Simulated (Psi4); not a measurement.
**Single-point calculation, with input and output: C4H5N**

C4H5N ((Z)-2-Butenenitrile), multiplicity 3, computed with BHLYP/6-31G*, UKS (Psi4 1.11).

The geometry is that of the parent species in another charge or spin state. The geometry comes from this level: PBE0-D4/def2-TZVP.

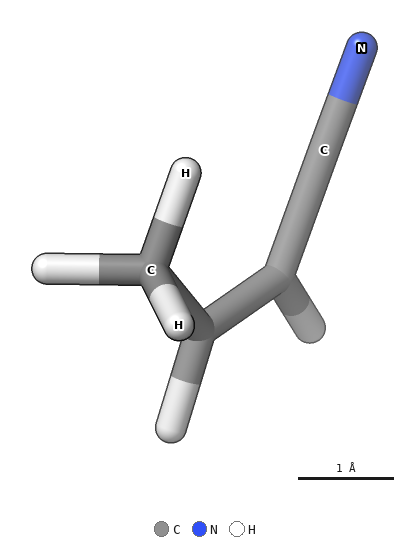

**Figure 1.** The structure as given in the input (stick view, seen at a tilt).

### Input (c4h5n.in)
```
memory 2.2 GB

molecule system {
  0 3
  C     -0.874350    -0.903410     0.329390
  C      0.499540    -0.370780     0.490720
  C      1.000340     0.703190    -0.123930
  C      0.245920     1.488860    -1.037750
  N     -0.355550     2.133460    -1.780250
  H     -1.464900    -0.309790    -0.368830
  H     -0.841030    -1.937140    -0.028320
  H     -1.388710    -0.925420     1.295110
  H      1.158350    -0.903380     1.171210
  H      2.020400     1.024390     0.052650
  symmetry c1
}

set {
  basis                6-31G*
  reference            uks
  puream               true
  e_convergence        1e-09
  d_convergence        1e-08
  scf_type             pk
  dft_radial_points    99
  dft_spherical_points 590
  maxiter              100
}

energy('bhhlyp')
```

Run as:
```bash
psi4 c4h5n.in c4h5n.out -n 1
```

### Log
```
Psi4 1.11 release

   => Loading Basis Set <=

    Name: 6-31G*
    Role: ORBITAL
    Keyword: BASIS

         ---------------------------------------------------------
                                   SCF
                              UKS Reference
                        1 Threads,   2098 MiB Core
         ---------------------------------------------------------

  ==> Geometry <==

    Molecular point group: c1
    Full point group: C1

    Geometry (in Angstrom), charge = 0, multiplicity = 3:

       Center              X                  Y                   Z               Mass
    ------------   -----------------  -----------------  -----------------  -----------------
         C           -0.948313566881    -1.467444323192     0.730471550444    12.000000000000
         C            0.425576433119    -0.934814323192     0.891801550444    12.000000000000
         C            0.926376433119     0.139155676808     0.277151550444    12.000000000000
         C            0.171956433119     0.924825676808    -0.636668449556    12.000000000000
         N           -0.429513566881     1.569425676808    -1.379168449556    14.003074004430
         H           -1.538863566881    -0.873824323192     0.032251550444     1.007825032230
         H           -0.914993566881    -2.501174323192     0.372761550444     1.007825032230
         H           -1.462673566881    -1.489454323192     1.696191550444     1.007825032230
         H            1.084386433119    -1.467414323192     1.572291550444     1.007825032230
         H            1.946436433119     0.460355676808     0.453731550444     1.007825032230

  Running in c1 symmetry.

  Rotational constants: A =      0.40483  B =      0.11738  C =      0.09254 [cm^-1]
  Rotational constants: A =  12136.53112  B =   3518.97930  C =   2774.40973 [MHz]
  Nuclear repulsion =  142.540530378907960

  Charge       = 0
  Multiplicity = 3
  Electrons    = 36
  Nalpha       = 19
  Nbeta        = 17

  ==> Algorithm <==

  SCF Algorithm Type is PK.
  DIIS enabled.
  MOM disabled.
  Fractional occupation disabled.
  Guess Type is SAD.
  Energy threshold   = 1.00e-09
  Density threshold  = 1.00e-08
  Integral threshold = 1.00e-12

  ==> Primary Basis <==

  Basis Set: 6-31G*
    Blend: 6-31G*
    Number of shells: 40
    Number of basis functions: 80
    Number of Cartesian functions: 85
    Spherical Harmonics?: true
    Max angular momentum: 2

  ==> DFT Potential <==

   => LibXC <=

    Version 7.1.2

   => Composite Functional: BHANDHLYP <=

    BHandHLYP Hyb-GGA Exchange-Correlation Functional

    Defined through Gaussian implementation.

    Deriv               =              1
    GGA                 =           TRUE
    Meta                =          FALSE

    Exchange Hybrid     =           TRUE
    MP2 Hybrid          =          FALSE

   => Exchange Functionals <=

    0.5000         Becke 88

   => Exact (HF) Exchange <=

    0.5000               HF

   => Correlation Functionals <=

    1.0000   Lee, Yang & Parr

   => LibXC Density Thresholds  <==

    XC_HYB_GGA_XC_BHANDHLYP:  1.00E-15

   => Molecular Quadrature <=

    Radial Scheme          =       TREUTLER
    Pruning Scheme         =           NONE
    Nuclear Scheme         =       TREUTLER

    Blocking Scheme        =         OCTREE
    BS radius alpha        =              1
    Pruning alpha          =              1
    Radial Points          =             99
    Spherical Points       =            590
    Total Points           =         545686
    Total Blocks           =           3898
    Max Points             =            256
    Max Functions          =             79
    Weights Tolerance      =       1.00E-15

  ==> Integral Setup <==

  Using in-core PK algorithm.
   Calculation information:
      Number of atoms:                  10
      Number of AO shells:              40
      Number of primitives:             95
      Number of atomic orbitals:        85
      Number of basis functions:        80

      Integral cutoff                 1.00e-12
      Number of threads:                 1

  Performing in-core PK
  Using 10500840 doubles for integral storage.
  We computed 312265 shell quartets total.
  Whereas there are 336610 unique shell quartets.

  ==> DiskJK: Disk-Based J/K Matrices <==

    J tasked:                  Yes
    K tasked:                  Yes
    wK tasked:                  No
    Memory [MiB]:              506
    Schwarz Cutoff:          1E-12

  Cached 100.0% of DFT collocation blocks in 1.042 [GiB].

  Minimum eigenvalue in the overlap matrix is 1.5247129973E-03.
  Reciprocal condition number of the overlap matrix is 3.0445508984E-04.
    Using symmetric orthogonalization.

  ==> Pre-Iterations <==

  SCF Guess: Superposition of Atomic Densities via on-the-fly atomic UHF (no occupation information).

   -------------------------
    Irrep   Nso     Nmo
   -------------------------
     A         80      80
   -------------------------
    Total      80      80
   -------------------------

  ==> Iterations <==

                        Total Energy        Delta E     RMS |[F,P]|

   @UKS iter SAD:  -209.09320590701537   -2.09093e+02   0.00000e+00
   @UKS iter   1:  -209.68724224513275   -5.94036e-01   7.12814e-03 ADIIS/DIIS
   @UKS iter   2:  -209.71706330799617   -2.98211e-02   7.18307e-03 ADIIS/DIIS
   @UKS iter   3:  -209.86328640477078   -1.46223e-01   2.18761e-03 ADIIS/DIIS
   @UKS iter   4:  -209.87868700348139   -1.54006e-02   4.99953e-04 ADIIS/DIIS
   @UKS iter   5:  -209.88038431866923   -1.69732e-03   1.85118e-04 ADIIS/DIIS
   @UKS iter   6:  -209.88073652126869   -3.52203e-04   8.84012e-05 DIIS
   @UKS iter   7:  -209.88085909584018   -1.22575e-04   4.03996e-05 DIIS
   @UKS iter   8:  -209.88087796963526   -1.88738e-05   2.03019e-05 DIIS
   @UKS iter   9:  -209.88088432148658   -6.35185e-06   1.08451e-05 DIIS
   @UKS iter  10:  -209.88088712947709   -2.80799e-06   4.86490e-06 DIIS
   @UKS iter  11:  -209.88088772767981   -5.98203e-07   2.03813e-06 DIIS
   @UKS iter  12:  -209.88088779421835   -6.65385e-08   8.29477e-07 DIIS
   @UKS iter  13:  -209.88088780734819   -1.31298e-08   4.07403e-07 DIIS
   @UKS iter  14:  -209.88088781093685   -3.58867e-09   2.22391e-07 DIIS
   @UKS iter  15:  -209.88088781231107   -1.37422e-09   1.71999e-07 DIIS
   @UKS iter  16:  -209.88088781273811   -4.27036e-10   6.37394e-08 DIIS
   @UKS iter  17:  -209.88088781278907   -5.09601e-11   2.88747e-08 DIIS
   @UKS iter  18:  -209.88088781279785   -8.78231e-12   8.34816e-09 DIIS
  Energy and wave function converged.

  ==> Post-Iterations <==

   Electrons on quadrature grid:
      Nalpha   =   18.9999979685 ; deviation = -2.032e-06
      Nbeta    =   16.9999980112 ; deviation = -1.989e-06
      Ntotal   =   35.9999959797 ; deviation = -4.020e-06

   @Spin Contamination Metric:   3.635915367E-02
   @S^2 Expected:                2.000000000E+00
   @S^2 Observed:                2.036359154E+00
   @S   Expected:                1.000000000E+00
   @S   Observed:                1.000000000E+00

    Orbital Energies [Eh]
    ---------------------

    Alpha Occupied:

       1A    -14.825575     2A    -10.652687     3A    -10.633558
       4A    -10.609308     5A    -10.593439     6A     -1.052967
       7A     -0.971454     8A     -0.839113     9A     -0.725617
      10A     -0.603598    11A     -0.563638    12A     -0.520050
      13A     -0.471258    14A     -0.463916    15A     -0.460678
      16A     -0.440317    17A     -0.398704    18A     -0.385938
      19A     -0.186797

    Alpha Virtual:

      20A      0.081781    21A      0.146140    22A      0.156016
      23A      0.168589    24A      0.189236    25A      0.213958
      26A      0.220691    27A      0.241768    28A      0.347235
      29A      0.398885    30A      0.454591    31A      0.547173
      32A      0.580588    33A      0.602662    34A      0.651817
      35A      0.659925    36A      0.665229    37A      0.683976
      38A      0.725850    39A      0.741459    40A      0.758215
      41A      0.828598    42A      0.854917    43A      0.906657
      44A      0.922726    45A      0.949103    46A      0.953264
      47A      0.963350    48A      1.009999    49A      1.049455
      50A      1.079989    51A      1.156678    52A      1.223332
      53A      1.325562    54A      1.381515    55A      1.492149
      56A      1.492945    57A      1.588687    58A      1.622641
      59A      1.626208    60A      1.703205    61A      1.786192
      62A      1.867090    63A      1.990792    64A      2.016847
      65A      2.023272    66A      2.046089    67A      2.144601
      68A      2.153076    69A      2.177552    70A      2.310997
      71A      2.405843    72A      2.409211    73A      2.480106
      74A      2.594692    75A      2.737068    76A      2.827224
      77A      2.927662    78A      2.947488    79A      3.193373
      80A      3.502167

    Beta Occupied:

       1A    -14.814103     2A    -10.639903     3A    -10.637691
       4A    -10.594791     5A    -10.593012     6A     -1.029688
       7A     -0.922969     8A     -0.821483     9A     -0.698621
      10A     -0.591938    11A     -0.551779    12A     -0.480682
      13A     -0.461870    14A     -0.449845    15A     -0.428893
      16A     -0.397711    17A     -0.390850

    Beta Virtual:

      18A     -0.127369    19A      0.068466    20A      0.087465
      21A      0.160529    22A      0.172639    23A      0.197264
      24A      0.198803    25A      0.228742    26A      0.239695
      27A      0.249647    28A      0.354065    29A      0.405508
      30A      0.466820    31A      0.574249    32A      0.588712
      33A      0.611579    34A      0.675079    35A      0.686933
      36A      0.697008    37A      0.697621    38A      0.748127
      39A      0.765493    40A      0.778275    41A      0.836788
      42A      0.867675    43A      0.931587    44A      0.940199
      45A      0.957879    46A      0.962928    47A      0.966300
      48A      1.015505    49A      1.055815    50A      1.090588
      51A      1.172055    52A      1.235018    53A      1.332935
      54A      1.429703    55A      1.499275    56A      1.533463
      57A      1.617410    58A      1.632128    59A      1.656336
      60A      1.715101    61A      1.790655    62A      1.873715
      63A      1.999062    64A      2.050626    65A      2.057142
      66A      2.069265    67A      2.164293    68A      2.182772
      69A      2.200234    70A      2.329854    71A      2.418756
      72A      2.421259    73A      2.529200    74A      2.621906
      75A      2.753107    76A      2.837443    77A      2.948861
      78A      2.957226    79A      3.199029    80A      3.506052

    Final Occupation by Irrep:
              A
    DOCC [    17 ]
    SOCC [     2 ]
    NA   [    19 ]
    NB   [    17 ]

  @UKS Final Energy:  -209.88088781279785

   => Energetics <=

    Nuclear Repulsion Energy =            142.5405303789079596
    One-Electron Energy =                -563.5759180452373585
    Two-Electron Energy =                 226.9383203208371640
    DFT Exchange-Correlation Energy =     -15.7838204673056381
    Empirical Dispersion Energy =           0.0000000000000000
    VV10 Nonlocal Energy =                  0.0000000000000000
    Total Energy =                       -209.8808878127978517

  UHF NO Occupations:
  HONO-2 :   17  A 1.9865466
  HONO-1 :   18  A 1.0000000
  HONO-0 :   19  A 1.0000000
  LUNO+0 :   20  A 0.0134534
  LUNO+1 :   21  A 0.0015410
  LUNO+2 :   22  A 0.0011756
  LUNO+3 :   23  A 0.0008426

Computation Completed

Properties will be evaluated at   0.000000,   0.000000,   0.000000 [a0]

Properties computed using the SCF density matrix

 Multipole Moments:

 ------------------------------------------------------------------------------------
     Multipole            Electronic (a.u.)      Nuclear  (a.u.)        Total (a.u.)
 ------------------------------------------------------------------------------------

 L = 1.  Multiply by 2.5417464519 to convert [e a0] to [Debye]
 Dipole X            :          1.4470689           -0.8290765            0.6179924
 Dipole Y            :          4.5590958           -5.5089214           -0.9498255
 Dipole Z            :         -2.8902334            3.8731559            0.9829225
 Magnitude           :                                                    1.5000732

 ------------------------------------------------------------------------------------

	total time  =         22 seconds =       0.37 minutes

    Psi4 run time: 0:00:21.89
```

### Summary

```json
{"quantity": "outcome", "value": "converged"}
{"quantity": "total energy", "value": "−209.880888 hartree"}
{"quantity": "basis functions", "value": "80"}
{"quantity": "⟨S²⟩", "value": "2.036"}
{"quantity": "dipole moment", "value": "3.81 D"}
{"quantity": "hardware", "value": "1 thread of Intel Xeon (Granite Rapids), 32 GiB of memory available, shared host"}
{"quantity": "wall time", "value": "23 s"}
{"quantity": "peak memory", "value": "1.4 GiB"}
```
